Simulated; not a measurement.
# ZrS2 (1T monolayer): the gap up the ladder of methods

Wanted: a ladder of band gaps for ZrS2 (1T monolayer), cheapest first.

Program: an electronic-structure code. Level of theory: density functionals, hybrids and G0W0, plane waves, PAW. Results are calculated unless marked as measured.

## Step 1: Set-up

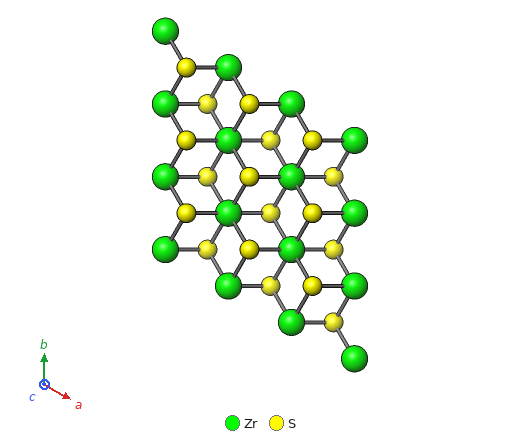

The cell as given, from above (zirconium green, sulfur yellow). 3×3×1 cells are drawn. Some periodic images of atoms are drawn too.

The cell holds 3 atoms: 1 Zr and 2 S. Cell: a = 3.611 Å, b = 3.611 Å, c = 28.900 Å, α = 90.0°, β = 90.0°, γ = 120.0°. Vacuum lies along c.

Coordinates:

```cif
data_structure
_symmetry_space_group_name_H-M 'P 1'
_symmetry_Int_Tables_number 1
_cell_length_a 3.6110
_cell_length_b 3.6110
_cell_length_c 28.9000
_cell_angle_alpha 90.000
_cell_angle_beta 90.000
_cell_angle_gamma 120.000
_cell_volume 326.35
loop_
_atom_site_label
_atom_site_type_symbol
_atom_site_fract_x
_atom_site_fract_y
_atom_site_fract_z
_atom_site_occupancy
Zr1 Zr 0.00000 0.00000 0.50000 1
S2 S 0.33333 0.66667 0.54972 1
S3 S 0.66667 0.33333 0.45028 1
```

The structure was relaxed with LDA. The runs that relaxed it are not among those shown. The default PAW set here is soft_2. Its files were made with PBE. The Coulomb interaction is cut off across the vacuum.

## Step 2: LDA on the 6×6×1 mesh

The cheap functional maps the bands first; the places of the edges decide which points the dearer methods must see.

This step: DFT, LDA, plane waves, PAW.

File input.yaml:

```yaml
crystal:
  lattice:
    - [3.6110148621, 0.0, 0.0]
    - [-1.8055074311, 3.127230604, 0.0]
    - [0.0, 0.0, 28.9]
  atoms:
    - { symbol: Zr, position: [0.0, 0.0, 0.5] }
    - { symbol: S, position: [0.3333333333, 0.6666666667, 0.5497185751] }
    - { symbol: S, position: [0.6666666667, 0.3333333333, 0.4502814249] }
  periodic: [true, true, false]
kpoints:
  mp_grid: { grid: [6, 6, 1] }
  band_path:
    path:
      - [0, 0, 0]
      - [0.5, 0, 0]
      - [0.3333333333333, 0.3333333333333, 0]
      - [0, 0, 0]
    npoints: 10
hamiltonian:
  xc: lda
scf:
  occupations: { method: fermi_dirac, width: 0.02 }
  n_extra_bands: 5
output:
  eigenvalues: true
  forces: true
  stress: true
  write_density: true
  write_potential: true
  elf: true
  volumetric_format: npy
```

On the command line:

```sh
> dft run input.yaml --threads 3 --pin off --max-ram 92160MiB --backend cuda --events-out ev --progress --plain --runs-dir out --devices 1 --max-vram 13GiB
```

Numbers of over 12 decimals in the logs are rounded to 6 here.

The log of the run:

```text
scf.n_extra_bands = 5 over 12 filled bands (N_el = 24.0): the run solves 17 bands
GPUs: using 1 of 1 available (devices: 1).
Engine: dft, x86_64-unknown-linux-gnu
Pseudopotentials: kind: paw
Pseudopotential: Zr, paw, valence charge 12, recommended cutoff 420 eV (normal), Zr.paw
Pseudopotential: S, paw, valence charge 6, recommended cutoff 420 eV (normal), S.paw
Functional definition: SPW92
  exchange = slater_x
  correlation = pw_c
device memory: the entry about to start is reckoned to put 3.0 GiB on a device that reports 69.4 GiB free (of which the cap on the GPU budget leaves the run 13.0 GiB)
GPU FFT provider: cuFFT
GPU libraries: cuBLAS 13.8.2, cuFFT 12.4.0, cuSOLVER 12.3.4
Crystal: 3 atoms, lattice volume = 326.353 Å³
Basis set: ecut = 420 eV, 6301 PW (Γ)
Bands: 17, of which v1, the nominal top of the filled ones, is band 12 counted from 1 (11 counted from 0)
Symmetry: 12 space group operations
Space group: P-3m1 (ITA 164), of the structure as read, at distance tolerance 6.9e-5 Å
k-points: 7 of 36
Non-local potential: Zr, projectors of the file, l = 0: 3, l = 1: 2, l = 2: 2, l = 3: 2
Non-local potential: S, projectors of the file, l = 0: 2, l = 1: 2, l = 2: 2
PAW form: soft (Blöchl's): semilocal exchange-correlation on the pseudo side does not see the compensation charge
PAW frozen core: Zr, regenerated for the run's functional, and the local potential with it (the file was generated under x = pbe(κ = 0.804, μ = 0.219515), c = pbe(β = 0.066725))
PAW frozen core: S, regenerated for the run's functional, and the local potential with it (the file was generated under x = pbe(κ = 0.804, μ = 0.219515), c = pbe(β = 0.066725))
PAW one-centre angular grid: Zr, 590 points (default); XC on 64 Gauss nodes
PAW one-centre angular grid: S, 110 points (default); XC on 64 Gauss nodes
Initial density: superposition of atomic densities (neutral atoms: chi_scale 0, normalization atom), corrected by the library's trained network
Initial wavefunctions: pseudopotential atomic-orbital guess
GPU buffer pool allocated for 125000 grid points (all kernels)
GPU transforms: local potential and band sums: pruned to the plane-wave sphere, on 25×25×200
Functional: x = slater, c = lda
SCF iter   1: F=—  HF=-5821.122237 eV  |F-HF|=—  |Δ(HF+E_count)|=         —  Δρ=2.91e-3  dr2=3.83e-2  ethr=1.77e-3  ⟨swp⟩=12.3  Hψ=1072  notcnv=0
preconditioner: auto → none  [insulator: Δε(μ)=0.898 eV  Ē_g=8.278 eV  σ=0.020 eV  W_gap=1.00  n_scr=16 (ndim 8)  ℏωp=8.2 eV  f_vac=0.767  D(μ)=0.00/eV (n_scr^D=0)  ε∞_Penn≈2.0]
SCF iter   2: F=—  HF=-5821.123552 eV  |F-HF|=—  |Δ(HF+E_count)|=   1.31e-3  Δρ=2.19e-3  dr2=4.31e-2  ethr=1.60e-4  ⟨swp⟩=4.7  Hψ=365  notcnv=0  defer=6
SCF iter   3: F=—  HF=-5821.115464 eV  |F-HF|=—  |Δ(HF+E_count)|=   8.09e-3  Δρ=9.14e-4  dr2=3.40e-3  ethr=1.60e-4  ⟨swp⟩=3.1  Hψ=201  notcnv=0  defer=6
SCF iter   4: F=—  HF=-5821.115145 eV  |F-HF|=—  |Δ(HF+E_count)|=   3.19e-4  Δρ=2.81e-4  dr2=2.20e-4  ethr=1.42e-5  ⟨swp⟩=3.1  Hψ=228  notcnv=0  defer=6
SCF iter   5: F=—  HF=-5821.115199 eV  |F-HF|=—  |Δ(HF+E_count)|=   5.40e-5  Δρ=4.32e-5  dr2=4.66e-6  ethr=9.17e-7  ⟨swp⟩=3.7  Hψ=233  notcnv=0  defer=6
SCF iter   6: F=—  HF=-5821.115101 eV  |F-HF|=—  |Δ(HF+E_count)|=   9.81e-5  Δρ=1.32e-5  dr2=5.93e-7  ethr=1.94e-8  ⟨swp⟩=3.3  Hψ=261  notcnv=0  defer=6
SCF iter   7: F=-5821.115101 eV  HF=-5821.115101 eV  |F-HF|=2.75e-8  |Δ(HF+E_count)|=   1.05e-7  Δρ=5.28e-6  dr2=7.79e-8  ethr=4.17e-10  ⟨swp⟩=21.0  Hψ=1290  notcnv=0
SCF 1 converged in 7 iterations: F = -5821.115101 eV  dr2 = 7.79e-8
[...]
device memory: the entry about to start is reckoned to put 1.8 GiB on a device that reports 54.4 GiB free (of which the cap on the GPU budget leaves the run 13.0 GiB)
NSCF: frozen V_eff on 31 k-points, pencils in batches of 32, up to order 76
WARN: The output density's exchange-correlation potential varies sharply where the density is thin. Do not read a vacuum level from v_tot or v_xc, or from such a field of the output density. On a cell that repeats whose density bears no net charge and no dipole along the vacuum's axis use v_es (v_loc + v_h of the components); under efield.dipole_correction with no amplitude use v_es + v_field, which holds any externa [...]
SCF converged after 7 iterations
Free energy (F): -5821.115101 eV
Harris-Foulkes:  -5821.115101 eV  (|F-HF|=2.75e-8)
Internal energy: -5821.115101 eV  (E = F + TS)
E sigma→0 (E₀):  -5821.115101 eV
Fermi energy:    -6.016819 eV
--- Per-component energies (eV) ---
  E_band       = -487.947303
  E_kinetic    = 549.603035
  E_local      = -28193.011477  (includes V_loc(G=0)·N_el)
  E_nonlocal   = 140.913891
  E_hartree    = 13737.862206
  E_xc         = -354.138453
  E_vxc        = -367.506785  (∫ρ·V_xc dr)
  E_paw        = -3986.162272  (= ΣΔE_a)
  E_vpaw       = -93.685362  (= ΣTr[D̂ρ^β])
  E_aug_tail   = 0.000024  (compensation charges beyond the density's cutoff)
  E_ewald      = 12283.141148
  E_core_change = 0.676796  (= ΣΔE_core)
  E_smearing   = -0.000000  (= −TS)
  E_closure    = -0.000000  (closes the sum)
  Σ components = -5821.115101   (vs F -5821.115101, Δ=0.00e0)
--- Forces (eV/Å), atoms counted from 1 ---
  atom   1  Zr     0.00000000    -0.00000000     0.00000000
  atom   2  S      0.00000000    -0.00000000     0.00369635
  atom   3  S     -0.00000000     0.00000000    -0.00369635
  max |Σ_I F_I| component: 1.85e-17 eV/Å
--- 2D stress c σ (N/m, compression-positive) ---
        0.003245       0.000000       0.000000
        0.000000       0.003245       0.000000
        0.000000       0.000000       0.000000
  P = ½ c Tr σ = 0.0032 N/m
--- Band table (eV; the first three rows and the last of 7) ---
  k-point 0: bands = [... 8 lower, -9.2768, -7.4842, -6.5020, -6.5020, -4.9455, -4.9455, -3.9809, -1.1378, ... 1 higher]
  k-point 1: bands = [... 8 lower, -9.1128, -8.0127, -7.1333, -7.0018, -4.9318, -4.1392, -3.5948, -1.9959, ... 1 higher]
  k-point 2: bands = [... 8 lower, -9.0466, -8.9848, -7.5146, -7.3625, -5.3419, -3.3537, -3.0348, -1.2392, ... 1 higher]
  k-point 6: bands = [... 8 lower, -9.7817, -8.4244, -8.4244, -8.1578, -4.1753, -3.3453, -3.3453, -1.0851, ... 1 higher]
```

The job ended after 11 s (1 × NVIDIA H100 80GB HBM3 (shared by 6 runs) with 3 threads of AMD EPYC 7R13 (Zen 3), shared host; peak memory 0.95 GiB; 5.3 s of CPU time).

The column dr2 measures how far the density is from self-consistency, as an energy; F and HF (Harris–Foulkes) agree once it is small.

This step gave:

```yaml
filled_bands: 12
gap: 0.9785 eV
valence_top_at: Γ
conduction_bottom_at: M
least_direct_gap: 1.556 eV
cell_height: 28.90 Å
thickness_between_outer_atoms: 2.874 Å
ionisation_potential_top_face: 6.502 eV
electron_affinity_top_face: 5.524 eV
```

The gap is indirect, with the least direct gap 0.58 eV higher.

## Step 3: LDA+SOC on the 9×9×1 mesh

The many-body steps leave out spin-orbit coupling, so its effect is taken from a two-component run, with twice the bands.

This step: DFT, LDA with spin-orbit coupling, plane waves, PAW.

input.yaml: that of step 2 with these lines changed.

```diff
@@ -11,3 +11,3 @@
 kpoints:
-  mp_grid: { grid: [6, 6, 1] }
+  mp_grid: { grid: [9, 9, 1] }
   band_path:
@@ -23,3 +23,6 @@
   occupations: { method: fermi_dirac, width: 0.02 }
-  n_extra_bands: 5
+  n_extra_bands: 10
+magnetization:
+  noncollinear: true
+  spin_orbit: true
 output:
```

The log of the run:

```text
[...]
GPUs: using 1 of 1 available (devices: 1).
[...]
non-collinear run that drives no moment, with spin-orbit: no starting moment large enough to seed its density (crystal.atoms[].spin), no starting occupations that ask for one, no magnetisation constraint and no magnetic field, so the semilocal B_xc is pinned to zero
[...]
GPU FFT provider: cuFFT
GPU libraries: cuBLAS 13.8.2, cuFFT 12.4.0, cuSOLVER 12.3.4
Crystal: 3 atoms, lattice volume = 326.353 Å³
Basis set: ecut = 420 eV, 6301 PW (Γ)
Bands: 34, of which v1, the nominal top of the filled ones, is band 24 counted from 1 (23 counted from 0)
Symmetry: 12 space group operations + 12 with time reversal
[...]
k-points: 12 of 81
Projection manifold: j_resolved (fully-relativistic pseudo-atomic orbitals)
[...]
Fermi energy:    -5.996960 eV
[...]
--- Forces (eV/Å), atoms counted from 1 ---
  atom   1  Zr     0.00000000    -0.00000000     0.00000000
  atom   2  S      0.00000000    -0.00000000     0.01495437
  atom   3  S     -0.00000000     0.00000000    -0.01495437
  max |Σ_I F_I| component: 4.63e-18 eV/Å
--- 2D stress c σ (N/m, compression-positive) ---
       -0.092479       0.000000       0.000000
       -0.000000      -0.092479      -0.000000
        0.000000       0.000000       0.000000
  P = ½ c Tr σ = -0.0925 N/m
--- Band table (eV; the first three rows and the last of 12) ---
  k-point 0: bands = [... 20 lower, -6.5498, -6.5498, -6.4623, -6.4623, -4.9428, -4.9428, -4.9379, -4.9379, ... 6 higher]
  k-point 1: bands = [... 20 lower, -7.1727, -7.1727, -6.8661, -6.8661, -4.8551, -4.8551, -4.4919, -4.4919, ... 6 higher]
  k-point 2: bands = [... 20 lower, -7.3519, -7.3519, -6.9670, -6.9670, -5.0645, -5.0645, -3.8116, -3.8116, ... 6 higher]
  k-point 11: bands = [... 20 lower, -8.4246, -8.4246, -8.1608, -8.1608, -4.1698, -4.1698, -3.3733, -3.3733, ... 6 higher]
[key lines of the parts left out:]
SCF converged after 9 iterations
Magnetization: |M| = 0.0000 μB,  M = (+0.0000, +0.0000, +0.0000) μB
Free energy (F): -5821.962580 eV
```

Run time: 13 s. Hardware: 1 × NVIDIA H100 80GB HBM3 (shared by 6 runs) with 3 threads; peak memory 1.3 GiB.

This step gave:

- filled bands: 24
- gap: 0.9426 eV
- valence top at: Γ
- conduction bottom at: M
- least direct gap: 1.519 eV
- cell height: 28.90 Å
- thickness between outer atoms: 2.874 Å
- ionisation potential (top face): 6.462 eV
- electron affinity (top face): 5.520 eV

The gap stands −0.04 eV against LDA.

## Step 4: r2SCAN on the 9×9×1 mesh

r2SCAN sits between gradient functionals and hybrids in what it does to gaps, at little more than semilocal cost.

This step: DFT, r2SCAN, plane waves, PAW.

File input.yaml:

```yaml
crystal:
  lattice:
    - [3.6110148621, 0.0, 0.0]
    - [-1.8055074311, 3.127230604, 0.0]
    - [0.0, 0.0, 28.9]
  atoms:
    - { symbol: Zr, position: [0.0, 0.0, 0.5] }
    - { symbol: S, position: [0.3333333333, 0.6666666667, 0.5497185751] }
    - { symbol: S, position: [0.6666666667, 0.3333333333, 0.4502814249] }
  periodic: [true, true, false]
kpoints:
  mp_grid: { grid: [9, 9, 1] }
  band_path:
    path: [[0.0, 0.0, 0.0], [0.5, 0.0, 0.0], [0.3333333333, 0.3333333333, 0.0]]
    npoints: 1
hamiltonian:
  xc: r2scan
scf:
  occupations: { method: fixed }
  n_extra_bands: 5
output:
  eigenvalues: true
  forces: true
  stress: true
```

The log of the run:

```text
[...]
GPUs: using 1 of 1 available (devices: 1).
[...]
GPU FFT provider: cuFFT
GPU libraries: cuBLAS 13.8.2, cuFFT 12.4.0, cuSOLVER 12.3.4
Crystal: 3 atoms, lattice volume = 326.353 Å³
Basis set: ecut = 500 eV, 8361 PW (Γ), exchange–correlation on 108×108×864 points (64 copies of the dense FFT grid, shifted against one another)
[...]
k-point 0: bands = [... 8 lower, -9.5258, -7.6223, -6.6742, -6.6742, -4.6606, -4.6606, -3.6201, -0.9007, ... 1 higher]
  k-point 1: bands = [... 8 lower, -9.4477, -7.4663, -7.3148, -7.0091, -4.5772, -4.2289, -3.4574, -1.4200, ... 1 higher]
  k-point 2: bands = [... 8 lower, -9.2926, -8.7963, -7.4855, -7.1190, -4.7640, -3.5211, -3.0605, -1.6464, ... 1 higher]
  k-point 11: bands = [... 8 lower, -9.9275, -8.6248, -8.6248, -8.3278, -3.8314, -3.0238, -3.0238, -0.8044, ... 1 higher]
[key lines of the parts left out:]
SCF converged after 7 iterations
Free energy (F): -6011.941106 eV
Fermi energy:    -6.674200 eV
P = ½ c Tr σ = 3.4399 N/m
```

Elapsed: 12 s, on 1 × NVIDIA H100 80GB HBM3 (shared by 6 runs) with 3 threads; peak memory 1.4 GiB; 6.7 s of CPU time.

This step gave:

| Item | Value |
| --- | --- |
| gap | 1.429 eV |
| valence top at | Γ |
| conduction bottom at | M |
| least direct gap | 2.014 eV |
| ionisation potential (top face) | 6.674 eV |
| electron affinity (top face) | 5.245 eV |

The gap stands +0.45 eV against LDA.

## Step 5: HSE06 on the 6×6×1 mesh

HSE06 mixes in a quarter of exact exchange at short range. Exchange couples all pairs of k points, which makes a full band path dear, so levels are read on the mesh and at chosen points.

This step: DFT, HSE06, plane waves, PAW.

input.yaml: that of step 4 with these lines changed.

```diff
@@ -11,3 +11,3 @@
 kpoints:
-  mp_grid: { grid: [9, 9, 1] }
+  mp_grid: { grid: [6, 6, 1] }
   band_path:
@@ -16,3 +16,3 @@
 hamiltonian:
-  xc: r2scan
+  xc: hse06
 scf:
@@ -20,5 +20,4 @@
   n_extra_bands: 5
+  convergence: { dr2_threshold: 1.0e-10 }
 output:
   eigenvalues: true
-  forces: true
-  stress: true
```

The log of the run:

```text
[...]
GPUs: using 1 of 1 available (devices: 1).
[...]
davidson cushion auto → on  (no smearing: the cushion is to keep the highest requested band from converging to the state above it; pin scf.eigensolver.cushion to override)
[...]
GPU FFT provider: cuFFT
GPU libraries: cuBLAS 13.8.2, cuFFT 12.4.0, cuSOLVER 12.3.4
Crystal: 3 atoms, lattice volume = 326.353 Å³
Basis set: ecut = 420 eV, 6301 PW (Γ)
[...]
k-point 0: bands = [... 8 lower, -10.0417, -7.9970, -6.9833, -6.9833, -4.4033, -4.4033, -3.3280, -0.5487, ... 1 higher]
  k-point 1: bands = [... 8 lower, -9.8733, -8.5563, -7.6121, -7.5102, -4.4182, -3.5622, -2.9452, -1.4339, ... 1 higher]
  k-point 2: bands = [... 8 lower, -9.7374, -9.7334, -8.0925, -7.9181, -4.8689, -2.6548, -2.3153, -0.6289, ... 1 higher]
  k-point 6: bands = [... 8 lower, -10.5661, -9.1023, -9.1023, -8.8398, -3.5369, -2.6723, -2.6723, -0.4601, ... 1 higher]
  the weakly bound empty levels are not read free of the cell's end (exact_exchange)
[key lines of the parts left out:]
Free energy (F): -5996.266950 eV
Fermi energy:    -6.983277 eV
```

Run time: 22 s. Hardware: 1 × NVIDIA H100 80GB HBM3 (shared by 6 runs) with 3 threads; peak memory 1.5 GiB; 16 s of CPU time.

This step gave:

```
gap                             : 1.903 eV
valence top at                  : Γ
conduction bottom at            : M
least direct gap                : 2.580 eV
ionisation potential (top face) : 6.983 eV
electron affinity (top face)    : 5.081 eV
```

The gap stands +0.92 eV against LDA.

## Step 6: PBE0 on the 6×6×1 mesh

PBE0 keeps its quarter of exact exchange at all distances, which suits crystals with ε∞ near 4 best.

This step: DFT, PBE0, plane waves, PAW.

input.yaml: that of step 5 with these lines changed.

```diff
@@ -16,3 +16,3 @@
 hamiltonian:
-  xc: hse06
+  xc: pbe0
 scf:
@@ -20,3 +20,2 @@
   n_extra_bands: 5
-  convergence: { dr2_threshold: 1.0e-10 }
 output:
```

The log of the run:

```text
[...]
GPUs: using 1 of 1 available (devices: 1).
[...]
GPU FFT provider: cuFFT
GPU libraries: cuBLAS 13.8.2, cuFFT 12.4.0, cuSOLVER 12.3.4
Crystal: 3 atoms, lattice volume = 326.353 Å³
Basis set: ecut = 420 eV, 6301 PW (Γ)
Bands: 17, of which v1, the nominal top of the filled ones, is band 12 counted from 1 (11 counted from 0)
Symmetry: 12 space group operations
[...]
k-points: 7 of 36
[...]
k-point 0: bands = [... 8 lower, -10.4533, -8.3816, -7.3257, -7.3257, -4.0659, -4.0659, -2.9665, -0.2952, ... 1 higher]
  k-point 1: bands = [... 8 lower, -10.2811, -8.9386, -7.9713, -7.8833, -4.0746, -3.2033, -2.5776, -1.0859, ... 1 higher]
  k-point 2: bands = [... 8 lower, -10.1461, -10.1403, -8.4637, -8.2970, -4.5278, -2.2862, -1.9435, -0.2718, ... 1 higher]
  k-point 6: bands = [... 8 lower, -10.9894, -9.4992, -9.4992, -9.2374, -3.1794, -2.2990, -2.2990, -0.0931, ... 1 higher]
  the weakly bound empty levels are not read free of the cell's end (exact_exchange)
[key lines of the parts left out:]
Free energy (F): -5996.369269 eV
Fermi energy:    -7.325703 eV
```

The job ended after 18 s (1 × NVIDIA H100 80GB HBM3 (shared by 6 runs) with 3 threads; peak memory 1.5 GiB; 17 s of CPU time).

Numbers from this step:

```yaml
gap: 2.583 eV
valence_top_at: Γ
conduction_bottom_at: M
least_direct_gap: 3.260 eV
ionisation_potential_top_face: 7.326 eV
electron_affinity_top_face: 4.742 eV
```

The gap stands +1.61 eV against LDA.

(Part 1 of 2 ends here.)

[Paths, hosts, dates, memory and timing lines, banners, echoed tables and standing remarks are left out of the program output.]

[Logs are printed without paths, hosts, clocks, repeated set-up lines and the standing remarks that a program may print on its own settings, such as how far it seeks lower states.]

[Runs of the session that timed out or met a known fault of the program may be left out.]

[Cells called generated may have been cut or substituted from an entry of the Crystallography Open Database or the Materials Project.]

[Hosts, paths, dates, database ids (printed as entryN), source tags and the programs' standing remarks are cut or masked in the printed files.]
